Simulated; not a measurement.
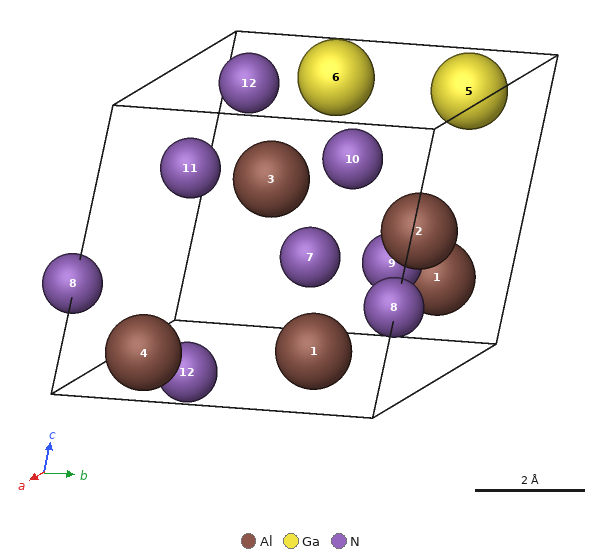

Figure 1. The starting structure (spheres-only view of the cell of the calculation, seen slightly off an axis; atoms are numbered from 1 in the order of the input).

Geometry relaxation, with input and output: Al2GaN3 (part 1 of 2)

- system: Al2GaN3 (disordered cell, 12 atoms in the cell)
- method: DFT PBE, scalar-relativistic, plane waves, PAW, no spin polarisation

It belongs to a series of runs on one base structure; here: atoms packed at random at 1.16 times the crystal's volume, relaxed further on a centred mesh. Figures and captions count atoms from 1; the log counts them from 0 in places.

Input file:
```yaml
crystal:
  lattice:
    - [5.3986151646, -1.2156992925, -1.4626778556]
    - [-1.2295832061, 5.8202858012, 0.2698074209]
    - [-1.5231672693, 0.2380170324, 5.3874626007]
  atoms:
    - { symbol: Al, position: [0.9675894351, 0.7648409137, 0.203543918] }
    - { symbol: Al, position: [0.7300047472, 0.9314656825, 0.5722037527] }
    - { symbol: Al, position: [0.5782884732, 0.3943055539, 0.6688081265] }
    - { symbol: Al, position: [0.873244699, 0.213675969, 0.1292289819] }
    - { symbol: Ga, position: [0.2815160657, 0.8449701119, 0.934604356] }
    - { symbol: Ga, position: [0.2697765109, 0.4242352607, 0.9439858527] }
    - { symbol: "N", position: [0.2759895284, 0.4645751237, 0.3269359749] }
    - { symbol: "N", position: [0.907010238, 0.9621521406, 0.3564816062] }
    - { symbol: "N", position: [0.3241370469, 0.7354882363, 0.3427585062] }
    - { symbol: "N", position: [0.8499521766, 0.7197788266, 0.8353374061] }
    - { symbol: "N", position: [0.8291699517, 0.2221777989, 0.7571057917] }
    - { symbol: "N", position: [0.4933877414, 0.2351350817, 0.9662077283] }
  symmetry: { detect: false }
basis:
  ecutwfc: 420
kpoints:
  mp_grid: { grid: [4, 3, 4] }
hamiltonian:
  xc: pbe
scf:
  occupations: { method: gaussian, width: 0.1 }
  lower_state_search: "off"
output:
  forces: true
  stress: true
  eigenvalues: true
relax:
  adjacent_minimum: "off"
  f_tol: 0.04
  max_steps: 25
  cell: { stress_tol: 0.3 }
```

Launch command:
```bash
dft run input.yaml --threads 2 --pin off --max-ram 5120MiB --backend cpu --events-out ev --progress --plain --runs-dir out
```

The program's output:
```
Engine: dft, x86_64-unknown-linux-gnu
Pseudopotentials: kind: paw
Pseudopotential: Al, paw, valence charge 3, recommended cutoff 420 eV (normal), Al.paw
Pseudopotential: Ga, paw, valence charge 13, recommended cutoff 420 eV (normal), Ga.paw
Pseudopotential: N, paw, valence charge 5, recommended cutoff 420 eV (normal), N.paw
Functional definition: PBE
  parameter kappa = 0.804
  parameter beta = 0.06672455060314922
  exchange = pbe_x(kappa = kappa, mu = beta*pi^2/3)
  correlation = pbe_c(beta = beta)
Crystal: 12 atoms, lattice volume = 148.843 Å³
Basis set: ecut = 420 eV, 2935 PW (Γ), exchange–correlation on 80×80×80 points (8 copies of the dense FFT grid, shifted against one another)
Bands: 46, of which v1, the nominal top of the filled ones, is band 34 counted from 1 (33 counted from 0)
Symmetry: 1 space group operations
k-points: 26 of 48 (time reversal used)
Non-local potential: Al, projectors of the file, l = 0: 2, l = 1: 2, l = 2: 1
Non-local potential: Ga, projectors of the file, l = 0: 2, l = 1: 2, l = 2: 3, l = 3: 1
Non-local potential: N, projectors of the file, l = 0: 2, l = 1: 2, l = 2: 1
PAW form: soft (Blöchl's): semilocal exchange-correlation on the pseudo side does not see the compensation charge
PAW one-centre angular grid: Al, 110 points (default); XC on 64 Gauss nodes
PAW one-centre angular grid: Ga, 590 points (default); XC on 64 Gauss nodes
PAW one-centre angular grid: N, 110 points (default); XC on 64 Gauss nodes
Initial density: superposition of atomic densities (neutral atoms: chi_scale 0, normalization atom), corrected by the library's trained network
Initial wavefunctions: pseudopotential atomic-orbital guess
Functional: x = pbe(κ = 0.804, μ = 0.2195149727645171), c = pbe(β = 0.06672455060314922)
SCF iter   1: F=—  HF=-12026.046448 eV  |F-HF|=—  |Δ(HF+E_count)|=         —  Δρ=5.24e-3  dr2=4.11e-2  ethr=1.77e-3  ⟨swp⟩=6.2  Hψ=5112  notcnv=0  defer=29
preconditioner: auto → Resta (q_TF=auto, 2.394 Å⁻¹)  ε∞=4.3  [insulator: Δε(μ)=1.777 eV  Ē_g=13.871 eV  σ=0.100 eV  W_gap=1.00  n_scr=34 (ndim 8)  ℏωp=25.1 eV  f_vac=0.000  D(μ)=0.00/eV (n_scr^D=0)  ε∞_Penn≈4.3]
SCF iter   2: F=—  HF=-12026.041870 eV  |F-HF|=—  |Δ(HF+E_count)|=   4.58e-3  Δρ=2.80e-3  dr2=1.22e-2  ethr=6.05e-5  ⟨swp⟩=1.5  Hψ=1812  notcnv=0  defer=41
SCF iter   3: F=—  HF=-12026.042057 eV  |F-HF|=—  |Δ(HF+E_count)|=   1.87e-4  Δρ=6.42e-4  dr2=8.48e-4  ethr=1.80e-5  ⟨swp⟩=2.0  Hψ=1826  notcnv=0  defer=41
SCF iter   4: F=—  HF=-12026.041888 eV  |F-HF|=—  |Δ(HF+E_count)|=   1.70e-4  Δρ=3.29e-4  dr2=1.87e-4  ethr=1.25e-6  ⟨swp⟩=2.0  Hψ=1891  notcnv=0  defer=41
SCF iter   5: F=—  HF=-12026.041949 eV  |F-HF|=—  |Δ(HF+E_count)|=   6.17e-5  Δρ=9.09e-5  dr2=2.10e-5  ethr=2.75e-7  ⟨swp⟩=2.0  Hψ=1857  notcnv=0  defer=41
SCF iter   6: F=—  HF=-12026.041945 eV  |F-HF|=—  |Δ(HF+E_count)|=   4.12e-6  Δρ=2.84e-5  dr2=2.12e-6  ethr=3.09e-8  ⟨swp⟩=2.0  Hψ=1505  notcnv=0  defer=41
SCF iter   7: F=—  HF=-12026.041947 eV  |F-HF|=—  |Δ(HF+E_count)|=   1.96e-6  Δρ=9.32e-6  dr2=1.36e-7  ethr=3.12e-9  ⟨swp⟩=2.0  Hψ=1852  notcnv=0  defer=41
SCF iter   8: F=-12026.041947 eV  HF=-12026.041947 eV  |F-HF|=8.98e-8  |Δ(HF+E_count)|=   8.02e-8  Δρ=5.85e-6  dr2=3.44e-8  ethr=1.47e-10  ⟨swp⟩=10.4  Hψ=5674  notcnv=0
SCF 1 converged in 8 iterations: F = -12026.041947 eV  dr2 = 3.44e-8
  greatest PAW one-centre occupation: 0.996 electrons in one spin orbital (limit 2), on the Ga atom at site 4 (counted from 0), in its partial waves of l = 2
relax step   1: F+E_penalty+E_count = -12026.04194711 eV  Δ(F+E_penalty+E_count) = +0.000e0 eV  max|allowed force component| = 7.608e-2 eV/Å  Δτ_max = 0.0000 Å  P = +0.049 GPa  Ω = 148.843 Å³  (8 SCF iters, dr2 threshold 1.00e-7 eV, accepted)
Crystal: 12 atoms, lattice volume = 148.826 Å³
Initial density: handed on by an earlier stage of this run
Initial wavefunctions: those handed on with the density
iter 1 solved again at ethr=2.70e-6 eV; its pass at ethr=3.10e-3 eV (dr2=1.83e-3 eV) is discarded
SCF iter   1: F=—  HF=-12026.045865 eV  |F-HF|=—  |Δ(HF+E_count)|=         —  Δρ=1.35e-3  dr2=1.90e-3  ethr=2.70e-6  ⟨swp⟩=2.2  Hψ=5299  notcnv=0
preconditioner: auto → Resta (q_TF=auto, 2.394 Å⁻¹)  ε∞=4.3  [insulator: Δε(μ)=1.785 eV  Ē_g=13.841 eV  σ=0.100 eV  W_gap=1.00  n_scr=36 (ndim 8)  ℏωp=25.1 eV  f_vac=0.007  D(μ)=0.00/eV (n_scr^D=0)  ε∞_Penn≈4.3]
SCF iter   2: F=—  HF=-12026.045511 eV  |F-HF|=—  |Δ(HF+E_count)|=   3.54e-4  Δρ=6.81e-4  dr2=4.86e-4  ethr=2.70e-6  ⟨swp⟩=1.0  Hψ=1196  notcnv=0
SCF iter   3: F=—  HF=-12026.045402 eV  |F-HF|=—  |Δ(HF+E_count)|=   1.09e-4  Δρ=9.31e-5  dr2=1.34e-5  ethr=7.14e-7  ⟨swp⟩=2.4  Hψ=1987  notcnv=0
SCF iter   4: F=—  HF=-12026.045403 eV  |F-HF|=—  |Δ(HF+E_count)|=   8.20e-7  Δρ=5.40e-5  dr2=2.77e-6  ethr=1.98e-8  ⟨swp⟩=2.0  Hψ=2054  notcnv=0
iter 5 did not close the SCF: its close was put off for the readings that it lacked (scf_convergence_deferred on its scf_iter line)
SCF iter   5: F=-12026.045401 eV  HF=-12026.045400 eV  |F-HF|=1.10e-7  |Δ(HF+E_count)|=   2.80e-6  Δρ=1.54e-5  dr2=2.25e-7  ethr=4.08e-9  ⟨swp⟩=2.0  Hψ=2031  notcnv=0
SCF iter   6: F=-12026.045401 eV  HF=-12026.045401 eV  |F-HF|=1.09e-9  |Δ(HF+E_count)|=   1.43e-7  Δρ=3.25e-6  dr2=1.65e-8  ethr=3.31e-10  ⟨swp⟩=3.2  Hψ=4208  notcnv=0
SCF 2 converged in 6 iterations: F = -12026.045401 eV  dr2 = 1.65e-8
relax step   2: F+E_penalty+E_count = -12026.04540055 eV  Δ(F+E_penalty+E_count) = -3.453e-3 eV  max|allowed force component| = 6.152e-2 eV/Å  Δτ_max = 0.0078 Å  P = +0.030 GPa  Ω = 148.826 Å³  energy of the carried Pulay correction = +4.434e-5 eV  (6 SCF iters, dr2 threshold 1.12e-6 eV, accepted)
Crystal: 12 atoms, lattice volume = 148.890 Å³
Basis set: ecut = 420 eV, 2939 PW (Γ), exchange–correlation on 80×80×80 points (8 copies of the dense FFT grid, shifted against one another)
iter 1 solved again at ethr=1.01e-6 eV; its pass at ethr=3.10e-3 eV (dr2=6.89e-4 eV) is discarded
SCF iter   1: F=—  HF=-12026.046113 eV  |F-HF|=—  |Δ(HF+E_count)|=         —  Δρ=8.78e-4  dr2=7.17e-4  ethr=1.01e-6  ⟨swp⟩=2.7  Hψ=5066  notcnv=0
preconditioner: auto → Resta (q_TF=auto, 2.394 Å⁻¹)  ε∞=4.3  [insulator: Δε(μ)=1.796 eV  Ē_g=13.842 eV  σ=0.100 eV  W_gap=1.00  n_scr=36 (ndim 8)  ℏωp=25.1 eV  f_vac=0.007  D(μ)=0.00/eV (n_scr^D=0)  ε∞_Penn≈4.3]
SCF iter   2: F=—  HF=-12026.045966 eV  |F-HF|=—  |Δ(HF+E_count)|=   1.46e-4  Δρ=4.15e-4  dr2=1.56e-4  ethr=1.01e-6  ⟨swp⟩=2.0  Hψ=2030  notcnv=0
SCF iter   3: F=—  HF=-12026.045911 eV  |F-HF|=—  |Δ(HF+E_count)|=   5.53e-5  Δρ=5.27e-5  dr2=3.74e-6  ethr=2.30e-7  ⟨swp⟩=2.0  Hψ=1970  notcnv=0
SCF iter   4: F=—  HF=-12026.045912 eV  |F-HF|=—  |Δ(HF+E_count)|=   8.02e-7  Δρ=2.08e-5  dr2=4.19e-7  ethr=5.50e-9  ⟨swp⟩=2.0  Hψ=2050  notcnv=0
iter 5 did not close the SCF: its close was put off for the readings that it lacked (scf_convergence_deferred on its scf_iter line)
SCF iter   5: F=-12026.045911 eV  HF=-12026.045912 eV  |F-HF|=4.04e-8  |Δ(HF+E_count)|=   3.85e-7  Δρ=7.03e-6  dr2=5.34e-8  ethr=6.15e-10  ⟨swp⟩=2.0  Hψ=2046  notcnv=0
SCF iter   6: F=-12026.045912 eV  HF=-12026.045912 eV  |F-HF|=5.22e-9  |Δ(HF+E_count)|=   2.79e-9  Δρ=2.13e-6  dr2=7.84e-9  ethr=7.85e-11  ⟨swp⟩=2.8  Hψ=4235  notcnv=0
SCF 3 converged in 6 iterations: F = -12026.045912 eV  dr2 = 7.84e-9
relax step   3: F+E_penalty+E_count = -12026.04591153 eV  Δ(F+E_penalty+E_count) = -5.110e-4 eV  max|allowed force component| = 2.808e-2 eV/Å  Δτ_max = 0.0062 Å  P = +0.008 GPa  Ω = 148.890 Å³  energy of the carried Pulay correction = -1.200e-4 eV  (6 SCF iters, dr2 threshold 2.37e-7 eV, accepted)
Initial wavefunctions: pseudopotential atomic-orbital guess (no wavefunctions were taken with the density)
iter 1 solved again at ethr=1.08e-7 eV; its pass at ethr=3.10e-3 eV (dr2=7.33e-5 eV) is discarded
SCF iter   1: F=—  HF=-12026.045965 eV  |F-HF|=—  |Δ(HF+E_count)|=         —  Δρ=8.98e-5  dr2=3.40e-7  ethr=1.08e-7  ⟨swp⟩=3.0  Hψ=8480  notcnv=0
preconditioner: auto → Resta (q_TF=auto, 2.394 Å⁻¹)  ε∞=4.3  [insulator: Δε(μ)=1.793 eV  Ē_g=13.843 eV  σ=0.100 eV  W_gap=1.00  n_scr=36 (ndim 8)  ℏωp=25.1 eV  f_vac=0.007  D(μ)=0.00/eV (n_scr^D=0)  ε∞_Penn≈4.3]
SCF iter   2: F=—  HF=-12026.046051 eV  |F-HF|=—  |Δ(HF+E_count)|=   8.68e-5  Δρ=4.55e-5  dr2=9.05e-8  ethr=5.00e-10  ⟨swp⟩=2.0  Hψ=2054  notcnv=0
iter 3 did not close the SCF: its close was put off for the readings that it lacked (scf_convergence_deferred on its scf_iter line)
SCF iter   3: F=-12026.046092 eV  HF=-12026.046092 eV  |F-HF|=6.63e-9  |Δ(HF+E_count)|=   4.04e-5  Δρ=1.41e-6  dr2=1.52e-9  ethr=1.33e-10  ⟨swp⟩=2.0  Hψ=2080  notcnv=0
iter 4 did not close the SCF: its close was put off for the readings that it lacked (scf_convergence_deferred on its scf_iter line)
SCF iter   4: F=-12026.046092 eV  HF=-12026.046092 eV  |F-HF|=1.09e-9  |Δ(HF+E_count)|=   6.76e-9  Δρ=5.73e-7  dr2=3.66e-10  ethr=2.24e-12  ⟨swp⟩=2.0  Hψ=2045  notcnv=0
iter 5 did not close the SCF: its close was put off for the readings that it lacked (scf_convergence_deferred on its scf_iter line)
SCF iter   5: F=-12026.046092 eV  HF=-12026.046092 eV  |F-HF|=4.35e-10  |Δ(HF+E_count)|=  8.11e-10  Δρ=2.93e-7  dr2=1.32e-10  ethr=1.00e-12  ⟨swp⟩=2.0  Hψ=1524  notcnv=0
SCF iter   6: F=-12026.046092 eV  HF=-12026.046092 eV  |F-HF|=6.37e-11  |Δ(HF+E_count)|=  3.98e-10  Δρ=1.05e-7  dr2=1.84e-11  ethr=1.00e-12  ⟨swp⟩=3.0  Hψ=3536  notcnv=0
SCF 4 converged in 6 iterations: F = -12026.046092 eV  dr2 = 1.84e-11
relax step   4: F+E_penalty+E_count = -12026.04609192 eV  Δ(F+E_penalty+E_count) = -1.804e-4 eV  max|allowed force component| = 2.813e-2 eV/Å  Δτ_max = 0.0000 Å  P = +0.010 GPa  Ω = 148.890 Å³  stress off target by 6.27e-2 GPa  SCF on the basis re-selected at this cell (its energy is not comparable with the rows above)  (6 SCF iters)
```

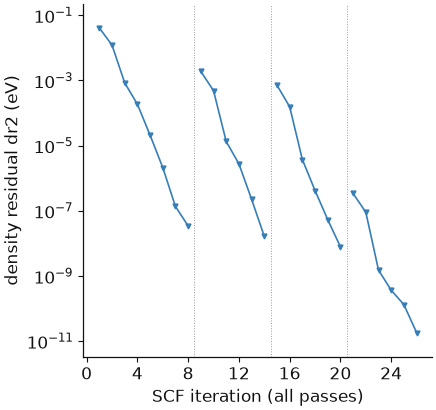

Figure 2. Convergence of the self-consistent field: density residual dr2 against the SCF iteration. The dotted lines part the SCF passes of the relaxation: geometry steps, rejected trials and re-solves on a re-selected basis. The passes take 8, 6, 6 and 6 iterations.

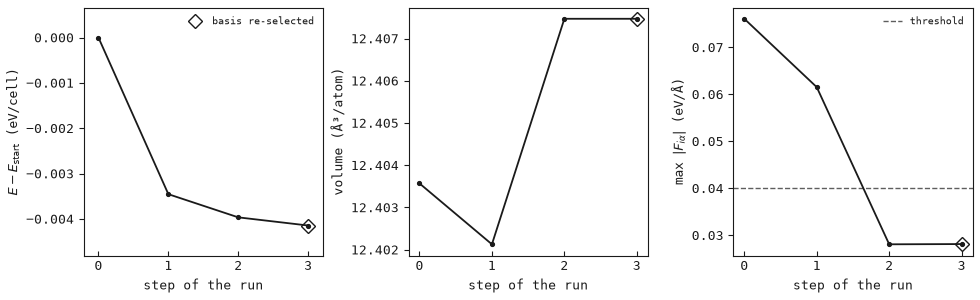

Figure 3. Progress of the relaxation, step by step (the first geometry is step 0 here and step 1 in the log). After 2 geometry steps the energy has fallen by 4.0 meV per cell of the calculation. Largest force component: 0.076 eV/Å at the start, 0.028 eV/Å at the end. The pressure goes from 0.05 to 0.01 GPa. The largest move relative to the cell is that of N12, 0.013 Å. By element the largest moves are N 0.013 Å, Ga 0.011 Å, Al 0.009 Å. The drawn cell changes at constant volume: a 5.724 → 5.726 Å (0.0 %), b 5.955 → 5.954 Å (0.0 %), c 5.604 → 5.624 Å (+0.4 %), α 81.9° → 81.6°, β 120.7° → 120.9°, γ 114.5° → 114.7°. Among the contacts that change: Ga5–Ga6 2.472 → 2.463 Å, Ga5–N12 2.113 → 2.118 Å. A last SCF at the same geometry on a re-selected plane-wave basis shifts the energy by −0.2 meV per cell of the calculation. (Atoms are counted from 1 in the order of the input.)

The PBE cell relaxation behind this (12 atoms in its input) took 43 s of wall time on 2 threads of Intel Xeon at 2.7 GHz, with a peak memory of 0.51 GiB. The host was shared, and the program was a development build.
